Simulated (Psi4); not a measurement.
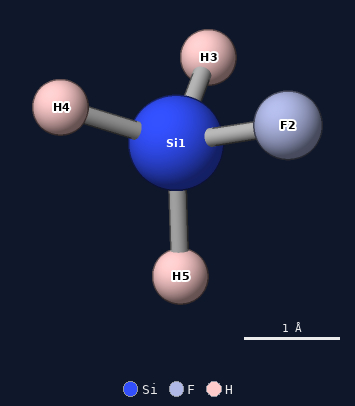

*The structure as given in the input (ball-and-stick view, seen at a tilt; atoms are numbered from 1 in the order of the input).*

Single-point calculation, with input and output: SiH3F

- system: SiH3F, SMILES [H][Si]([H])([H])F
- method: PBE/cc-pVDZ, RKS (Psi4 1.11)

The geometry comes from this level: GFN2-xTB.

The program's output:
```
Psi4 1.11 release

   => Loading Basis Set <=

    Name: CC-PVDZ
    Role: ORBITAL
    Keyword: BASIS

         ---------------------------------------------------------
                                   SCF
                              RKS Reference
                        1 Threads,   1525 MiB Core
         ---------------------------------------------------------

  ==> Geometry <==

    Molecular point group: c1
    Full point group: C1

    Geometry (in Bohr), charge = 0, multiplicity = 1:

       Center              X                  Y                   Z               Mass
    ------------   -----------------  -----------------  -----------------  -----------------
         SI          -0.007993677125     0.014067670789    -1.109550656191    27.976926534650
         F            0.013851562875    -0.024388259211     1.924536923809    18.998403162730
         H            2.639455932875     0.032624780789    -1.843954916191     1.007825032230
         H           -1.347015817125     2.315206070789    -1.789455216191     1.007825032230
         H           -1.331652337125    -2.278604759211    -1.845032066191     1.007825032230

  Running in c1 symmetry.

  Rotational constants: A =      2.82989  B =      0.47948  C =      0.47947 [cm^-1]
  Rotational constants: A =  84837.84294  B =  14374.55017  C =  14374.10074 [MHz]
  Nuclear repulsion =   63.339568948557861

  Charge       = 0
  Multiplicity = 1
  Electrons    = 26
  Nalpha       = 13
  Nbeta        = 13

  ==> Algorithm <==

  SCF Algorithm Type is PK.
  DIIS enabled.
  MOM disabled.
  Fractional occupation disabled.
  Guess Type is SAD.
  Energy threshold   = 1.00e-06
  Density threshold  = 1.00e-06
  Integral threshold = 1.00e-12

  ==> Primary Basis <==

  Basis Set: CC-PVDZ
    Blend: CC-PVDZ
    Number of shells: 23
    Number of basis functions: 47
    Number of Cartesian functions: 49
    Spherical Harmonics?: true
    Max angular momentum: 2

  ==> DFT Potential <==

   => LibXC <=

    Version 7.1.2

   => Composite Functional: PBE <=

    PBE GGA Exchange-Correlation Functional

    Deriv               =              1
    GGA                 =           TRUE
    Meta                =          FALSE

    Exchange Hybrid     =          FALSE
    MP2 Hybrid          =          FALSE

   => Exchange Functionals <=

    1.0000     XC_GGA_X_PBE

   => Correlation Functionals <=

    1.0000     XC_GGA_C_PBE

   => LibXC Density Thresholds  <==

    XC_GGA_C_PBE:  1.00E-12
    XC_GGA_X_PBE:  1.00E-15

   => Molecular Quadrature <=

    Radial Scheme          =       TREUTLER
    Pruning Scheme         =           NONE
    Nuclear Scheme         =       TREUTLER

    Blocking Scheme        =         OCTREE
    BS radius alpha        =              1
    Pruning alpha          =              1
    Radial Points          =             50
    Spherical Points       =            194
    Total Points           =          47428
    Total Blocks           =            429
    Max Points             =            256
    Max Functions          =             47
    Weights Tolerance      =       1.00E-15

  ==> Integral Setup <==

  Using in-core PK algorithm.
   Calculation information:
      Number of atoms:                   5
      Number of AO shells:              23
      Number of primitives:             87
      Number of atomic orbitals:        49
      Number of basis functions:        47

      Integral cutoff                 1.00e-12
      Number of threads:                 1

  Performing in-core PK
  Using 1273512 doubles for integral storage.
  We computed 38226 shell quartets total.
  Whereas there are 38226 unique shell quartets.

  ==> DiskJK: Disk-Based J/K Matrices <==

    J tasked:                  Yes
    K tasked:                   No
    wK tasked:                  No
    Memory [MiB]:             1082
    Schwarz Cutoff:          1E-12

  Cached 100.0% of DFT collocation blocks in 0.060 [GiB].

  Minimum eigenvalue in the overlap matrix is 1.8263166609E-02.
  Reciprocal condition number of the overlap matrix is 4.8638466359E-03.
    Using symmetric orthogonalization.

  ==> Pre-Iterations <==

  SCF Guess: Superposition of Atomic Densities via on-the-fly atomic UHF (no occupation information).

   -------------------------
    Irrep   Nso     Nmo
   -------------------------
     A         47      47
   -------------------------
    Total      47      47
   -------------------------

  ==> Iterations <==

                        Total Energy        Delta E     RMS |[F,P]|

   @RKS iter SAD:  -390.58675077768640   -3.90587e+02   0.00000e+00
   @RKS iter   1:  -390.84698077931364   -2.60230e-01   8.05197e-03 DIIS/ADIIS
   @RKS iter   2:  -390.77379596564475    7.31848e-02   1.36797e-02 DIIS/ADIIS
   @RKS iter   3:  -390.90502243571922   -1.31226e-01   1.86426e-03 DIIS/ADIIS
   @RKS iter   4:  -390.90905154996091   -4.02911e-03   2.87539e-04 DIIS/ADIIS
   @RKS iter   5:  -390.90915710490867   -1.05555e-04   4.71836e-05 DIIS
   @RKS iter   6:  -390.90915963913631   -2.53423e-06   3.53250e-06 DIIS
   @RKS iter   7:  -390.90915965451001   -1.53737e-08   9.75196e-07 DIIS
  Energy and wave function converged.

  ==> Post-Iterations <==

   Electrons on quadrature grid:
      Ntotal   =   26.0000294392 ; deviation = 2.944e-05

    Orbital Energies [Eh]
    ---------------------

    Doubly Occupied:

       1A    -65.459661     2A    -24.247796     3A     -5.092786
       4A     -3.507247     5A     -3.502091     6A     -3.502089
       7A     -1.069540     8A     -0.505358     9A     -0.385343
      10A     -0.375990    11A     -0.375964    12A     -0.296794
      13A     -0.296780

    Virtual:

      14A     -0.025996    15A      0.048992    16A      0.049014
      17A      0.064210    18A      0.227906    19A      0.227913
      20A      0.261344    21A      0.329980    22A      0.330030
      23A      0.330839    24A      0.401922    25A      0.401980
      26A      0.506558    27A      0.724279    28A      0.812444
      29A      0.812509    30A      1.151063    31A      1.168118
      32A      1.168335    33A      1.206101    34A      1.374579
      35A      1.401148    36A      1.401311    37A      1.594688
      38A      1.594911    39A      1.780923    40A      1.935240
      41A      1.935478    42A      2.182229    43A      3.481744
      44A      3.482358    45A      3.542383    46A      3.542491
      47A      3.741544

    Final Occupation by Irrep:
              A
    DOCC [    13 ]
    NA   [    13 ]
    NB   [    13 ]

  @RKS Final Energy:  -390.90915965451001

   => Energetics <=

    Nuclear Repulsion Energy =             63.3395689485578615
    One-Electron Energy =                -668.3329458102433591
    Two-Electron Energy =                 246.3715986134567117
    DFT Exchange-Correlation Energy =     -32.2873814062812343
    Empirical Dispersion Energy =           0.0000000000000000
    VV10 Nonlocal Energy =                  0.0000000000000000
    Total Energy =                       -390.9091596545100060

Computation Completed

Properties will be evaluated at   0.000000,   0.000000,   0.000000 [a0]

Properties computed using the SCF density matrix

 Multipole Moments:

 ------------------------------------------------------------------------------------
     Multipole            Electronic (a.u.)      Nuclear  (a.u.)        Total (a.u.)
 ------------------------------------------------------------------------------------

 L = 1.  Multiply by 2.5417464519 to convert [e a0] to [Debye]
 Dipole X            :          0.0221860           -0.0264596           -0.0042737
 Dipole Y            :         -0.0392100            0.0466792            0.0074691
 Dipole Z            :          3.1113831           -3.6913191           -0.5799360
 Magnitude           :                                                    0.5799998

 ------------------------------------------------------------------------------------

	total time  =          2 seconds =       0.03 minutes

    Psi4 run time: 0:00:01.89
```

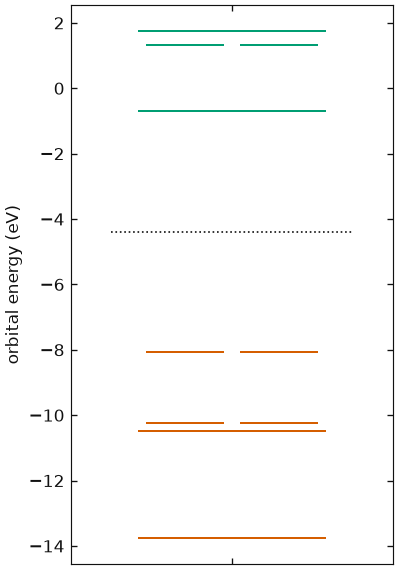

*Orbital energies near the frontier; the dotted line parts filled from empty levels, and levels within 0.02 eV of each other stand side by side.*

Highest filled −8.08 eV, lowest empty −0.71 eV, 7.37 eV apart.

This output came from the following input.

Input (input.dat):
```
memory 1600 MB

molecule {
  0 1
  Si    -0.00132281     0.00228657    -0.17685947
  F      0.02052243    -0.03616936     2.85722811
  H      2.64612680     0.02084368    -0.91126373
  H     -1.34034495     2.30342497    -0.85676403
  H     -1.32498147    -2.29038586    -0.91234088
  units au
  symmetry c1
}

set puream true
set scf_type pk
set dft_radial_points 50
set dft_spherical_points 194

energy('pbe/cc-pVDZ')
```

Command:
```bash
psi4 -n 1 input.dat output.dat
```

Key numbers:

```tsv
quantity	value
outcome	converged
total energy	−390.909160 hartree
basis functions	47
HOMO	−8.08 eV
LUMO	−0.71 eV
dipole moment	1.47 D
hardware	1 thread of Intel Xeon (Sapphire Rapids), 64 GiB of memory available, shared host
wall time	2.8 s
peak memory	0.34 GiB
```
